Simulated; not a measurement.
# Single-point calculation of NdP3

The run: single-point calculation of NdP3 (4 atoms in the cell). Method and program: DFT PBE, scalar-relativistic, plane waves, PAW; 4f electrons in the core of a trivalent norm-conserving potential.

The structure was made by a generator, so it may or may not be a known phase.

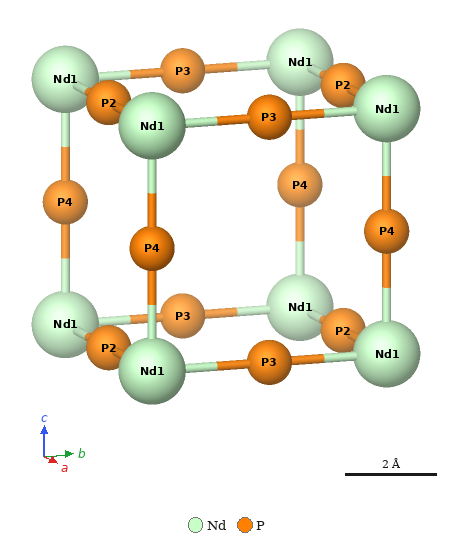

Fig. 1: The input geometry (ball-and-stick view of the cell of the calculation, seen slightly off an axis; atoms are numbered from 1 in the order of the input). An atom can appear more than once, as a periodic image. Near neighbours in the periodic cell (some may lie outside the picture): Nd has 6 P at 2.76 Å; P has 2 Nd at 2.76 Å.

**Input file**
```yaml
crystal:
  lattice:
    - [5.5146502952, 0.0, 0.0]
    - [0.0, 5.5146502952, 0.0]
    - [0.0, 0.0, 5.5146502952]
  atoms:
    - { symbol: Nd, position: [0.0, 0.0, 0.0] }
    - { symbol: P, position: [0.5, 0.0, 0.0] }
    - { symbol: P, position: [0.0, 0.5, 0.0] }
    - { symbol: P, position: [0.0, 0.0, 0.5] }
basis:
  ecutwfc: 660
kpoints:
  mp_grid: { grid: [8, 8, 8] }
  band_path:
    path:
      - [[0.0, 0.0, 0.0], [0.0, 0.5, 0.0], [0.5, 0.5, 0.0], [0.0, 0.0, 0.0], [0.5, 0.5, 0.5], [0.0, 0.5, 0.0]]
      - [[0.5, 0.5, 0.5], [0.5, 0.5, 0.0]]
    npoints: 14
hamiltonian:
  xc: pbe
  pseudopotentials:
    kind: paw
    paw: { Nd: "pseudopotentials/pbe/nc/lanthanide_3plus/Nd.nc.paw" }
scf:
  occupations: { method: gaussian, width: 0.1 }
  n_extra_bands: 10
output:
  forces: true
  stress: true
  eigenvalues: true
  populations: true
  dos: { projected: true, de: 0.02, nscf_kmesh: { grid: [10, 10, 10] } }
  bader: true
```

Hardware: 1 thread of Arm Neoverse V1, 24 GiB of memory available, shared host.

Launch command:
```bash
dft run input.yaml --threads 1 --pin off --max-ram 2560MiB --backend cpu --events-out ev --progress --plain --runs-dir out
```

**Log**
```
Error: output.bader: true with hamiltonian.pseudopotentials: <unaugmented record beside PAW files> — this reads the all-electron partial waves of every species, and a norm-conserving record has none; drop the request, or put every species on PAW files
```

**Outcome**

- outcome: refused by the program
- space group (tolerance 0.01 Å): Pm-3m (221)

The program refused the input: “output.bader: true with hamiltonian.pseudopotentials: <unaugmented record beside PAW files> — this reads the all-electron partial waves of every species, and a norm-conserving record has none; drop the request, or put every species on PAW files”

The PBE single point behind this (4 atoms in its input) lasted 0.05 s of wall time on one thread of Arm Neoverse V1. The machine was shared with other jobs. The program was a development build.
